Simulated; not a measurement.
# Calculations on CH2BF and related structures

### Relaxation

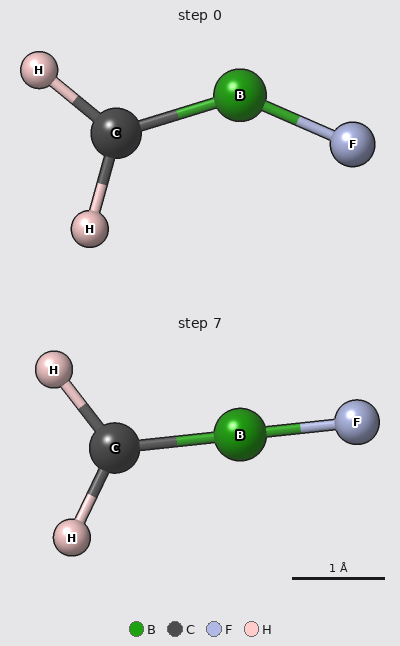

The structure of CH2BF before (top) and after (bottom) a relaxation, at one scale.

A ball-and-stick model, seen face on.

It is one of the separated products of a reaction.

Method: RKS PBE0-D4/def2-TZVP. (force threshold 0.005 eV/Å; at most 200 steps)

### Describe what moved and what it gained.

The energy falls by 80.1 kJ/mol in 7 geometry steps. Largest force component: 4.2 eV/Å at the start, 0.00024 eV/Å at the end. The B atom moves most after the best rigid fit: 0.34 Å. Largest moves by element: B 0.34 Å, F 0.33 Å, H 0.20 Å, C 0.08 Å. Among the contacts that change: B–F 1.342 → 1.281 Å, B–C 1.415 → 1.378 Å, C–H 1.087 → 1.083 Å. Bond angles that change, for instance: C–B–F 139.1° → 180.0°, H–C–H 114.0° → 116.8°.

### Relaxation

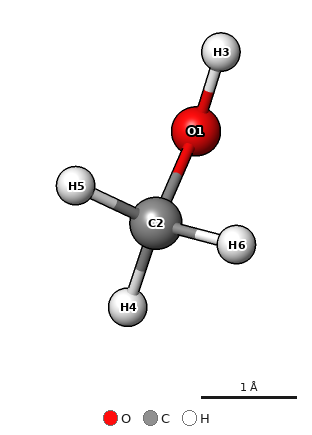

Starting structure of CH4O. A ball-and-stick model, seen from a free direction.

It is one of the separated products of a reaction.

Computed with RKS PBE0-D4/def2-TZVP.

The input:
```yaml
crystal:
  periodic: [false, false, false]
  atoms:
    - {symbol: O, position_ang: [0.613647, 0.206529, 0.507579]}
    - {symbol: C, position_ang: [1.060665, -1.168223, 0.522525]}
    - {symbol: H, position_ang: [0.032714, 0.398208, 1.255855]}
    - {symbol: H, position_ang: [1.677837, -1.290121, -0.362583]}
    - {symbol: H, position_ang: [0.197809, -1.833790, 0.479877]}
    - {symbol: H, position_ang: [1.650075, -1.328037, 1.423522]}
basis:
  gaussian: {orbitals: def2-TZVP}
hamiltonian: {xc: pbe0, dispersion: d4}
relax: {f_tol: 0.005, max_steps: 200}
```

Launched with:
```bash
dft run in.yaml --threads 4 --pin off --events-out ev --progress --plain --max-ram 9574MiB
```

### Where does the relaxation end?

The largest move after the best rigid fit is that of C2, 0.044 Å. Largest moves by element: C 0.044 Å, H 0.032 Å, O 0.021 Å. Among the contacts that change: O1–C2 1.446 → 1.409 Å, O1–H3 0.967 → 0.959 Å, C2–H5 1.091 → 1.097 Å, C2–H4 1.086 → 1.090 Å. Bond angles that change, for instance: O1–C2–H6 108.4° → 112.4°, H5–C2–H6 111.8° → 108.6°, C2–O1–H3 111.5° → 108.5°. The energy falls by 1.20 kcal/mol in 5 geometry steps. The largest force component goes from 1.6 to 0.0017 eV/Å. Cost: 2.6 s on 4 threads of Arm Neoverse V2, with other jobs on the host.

Final geometry:

```xyz
6

O     0.6090    0.2114    0.4881
C     1.0440   -1.1281    0.5288
H     0.0532    0.3744    1.2528
H     1.6717   -1.2872   -0.3486
H     0.2104   -1.8400    0.4847
H     1.6444   -1.3459    1.4209
```

### Reaction

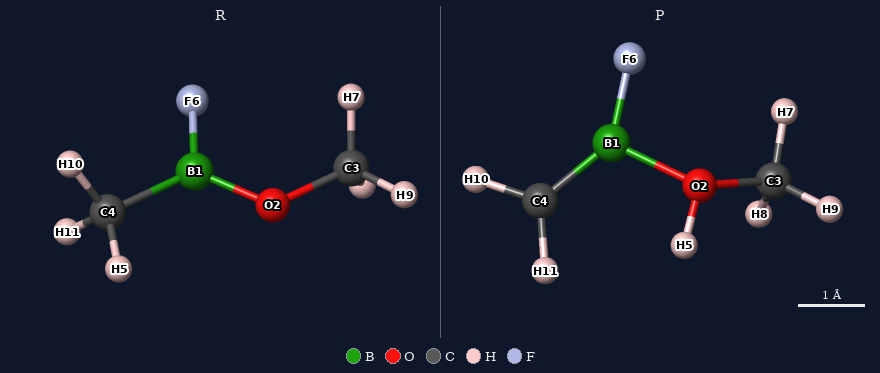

Reactant (R) and product (P) of one elementary step of C2H6BFO. Style: ball-and-stick. Shown face on.

Stationary points at PBE0-D4/def2-TZVP, single-point energies with B2PLYP, B3LYP-D4, CAM-B3LYP-D4, CCSD(T)/CBS, CCSD(T), PBE-D4 (def2-TZVPP where no basis is named). The energies are electronic, without zero-point or thermal terms, and both ends are the relaxed geometries reached downhill from the saddle, with any fragments still in contact. CCSD(T)/CBS stands for a frozen-core estimate: MP2 correlation extrapolated from def2-TZVPP and def2-QZVPP, CCSD(T) minus MP2 from the smaller set.

R:
```xyz
11

B    -0.2957    0.2379   -0.3610
O     0.4000   -0.2785    0.6718
C     1.3602   -1.3030    0.4785
C    -1.3575    1.3617   -0.1527
H    -1.4496    1.6586    0.8917
F    -0.0589   -0.2330   -1.5955
H     2.0070   -1.0909   -0.3754
H     0.8682   -2.2650    0.3158
H     1.9638   -1.3611    1.3838
H    -1.1002    2.2438   -0.7470
H    -2.3372    1.0296   -0.5101
```

P:
```xyz
11

B    -0.1942    0.6951   -0.7543
O     0.6052    0.2023    0.5193
C     1.0555   -1.1714    0.5259
C    -1.5133    1.1406   -0.5044
H     0.0123    0.3842    1.2606
F     0.6440    0.5352   -1.7903
H     1.6866   -1.2819   -0.3509
H     0.1951   -1.8386    0.4624
H     1.6313   -1.3399    1.4340
H    -2.1435    1.5584   -1.2802
H    -1.9788    1.1160    0.4780
```

Question: What is the transition state like, and how high is the barrier?

Answer: From R over the saddle to P, a bond forms: O2–H5 (2.69 → 1.14 → 0.97 Å). A bond breaks: C4–H5 (1.09 → 1.62 → 2.45 Å). The saddle has one imaginary mode, 1365i cm⁻¹. The end R keeps a soft imaginary mode of 30i cm⁻¹, so it isn't quite a minimum. With B2PLYP the barrier is 85.7 kcal/mol from R and 13.3 kcal/mol from P, and P lies 72.4 kcal/mol above R. By Pauling bond orders of the changing bonds the saddle lies closer to P, the higher end, as Hammond's postulate suggests.

| level | barrier from R (kcal/mol) | barrier from P (kcal/mol) | P less R (kcal/mol) |
| --- | --- | --- | --- |
| B2PLYP | 85.7 | 13.3 | 72.4 |
| B3LYP-D4 | 84.6 | 13.0 | 71.7 |
| CAM-B3LYP-D4 | 86.4 | 13.5 | 72.8 |
| CCSD(T)/CBS | 85.8 | 14.5 | 71.3 |
| CCSD(T) | 85.9 | 14.2 | 71.7 |
| PBE-D4 | 77.8 | 8.2 | 69.7 |

Against CCSD(T)/CBS, CCSD(T) comes closest on the barrier from R (+0.1 kcal/mol) and PBE-D4 misses most (−8.0 kcal/mol).

Saddle geometry:

```xyz
11

B    -0.0447    0.7003   -0.8721
O     0.7390    0.2230    0.3481
C     0.9643   -1.1690    0.5970
C    -1.3648    1.0160   -0.3562
H    -0.1737    0.7980    0.7242
F     0.6937    0.9100   -1.9492
H     1.5415   -1.5721   -0.2354
H     0.0136   -1.6991    0.6810
H     1.5325   -1.2650    1.5209
H    -2.0522    1.7253   -0.8018
H    -1.8489    0.3327    0.3434
```

The saddle point in the same view, with dashed sticks for the bonds that form or break:

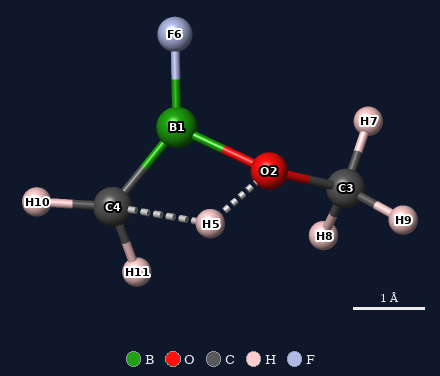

### Reaction

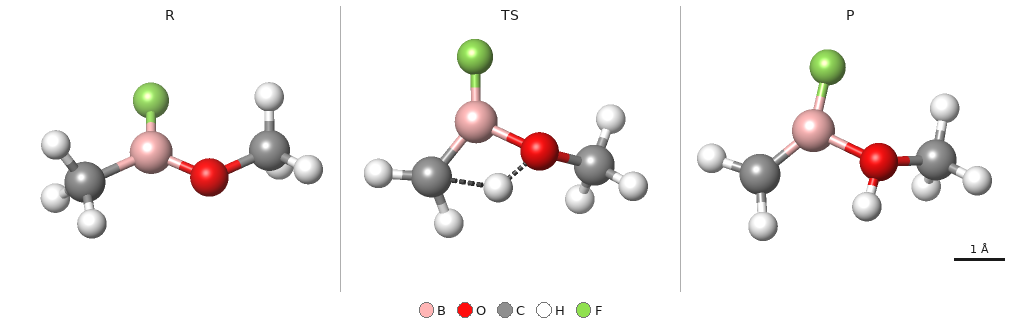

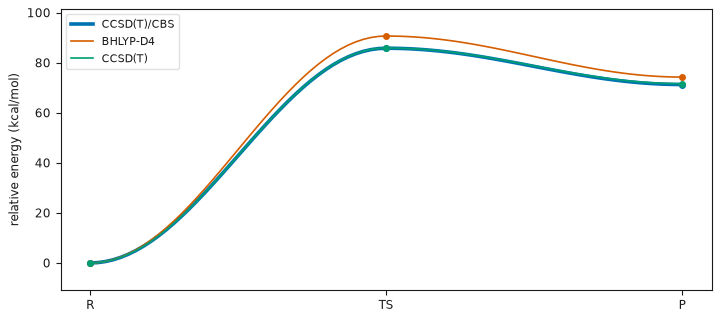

A reaction step of C$_{2}$H$_{6}$BFO, with its energy diagram. The picture is a ball-and-stick view, seen face on. Dashed sticks mark bonds that form or break.

Stationary points at PBE0-D4/def2-TZVP, single-point energies with CCSD(T)/CBS, BHLYP-D4, CCSD(T) (def2-TZVPP where no basis is named). The energies are electronic, without zero-point or thermal terms, and both ends are the relaxed geometries reached downhill from the saddle, with any fragments still in contact. CCSD(T)/CBS stands for a frozen-core estimate: MP2 correlation extrapolated from def2-TZVPP and def2-QZVPP, CCSD(T) minus MP2 from the smaller set.

Q: What happens, and what does it cost?

A: From R over the saddle to P, a bond forms: H–O (2.69 → 1.14 → 0.97 Å). A bond breaks: C–H (1.09 → 1.62 → 2.45 Å). The saddle has one imaginary mode, 1365i cm⁻¹. The end R keeps a soft imaginary mode of 30i cm⁻¹, so it isn't quite a minimum. With CCSD(T)/CBS the barrier is 85.8 kcal/mol from R and 14.5 kcal/mol from P, and P lies 71.3 kcal/mol above R. By Pauling bond orders of the changing bonds the saddle lies closer to P, the higher end, as Hammond's postulate suggests.

```csv
level,barrier from R (kcal/mol),barrier from P (kcal/mol),P less R (kcal/mol)
CCSD(T)/CBS,85.8,14.5,71.3
BHLYP-D4,90.7,16.4,74.3
CCSD(T),85.9,14.2,71.7
```

Against CCSD(T)/CBS, CCSD(T) comes closest on the barrier from R (+0.1 kcal/mol) and BHLYP-D4 misses most (+4.9 kcal/mol).
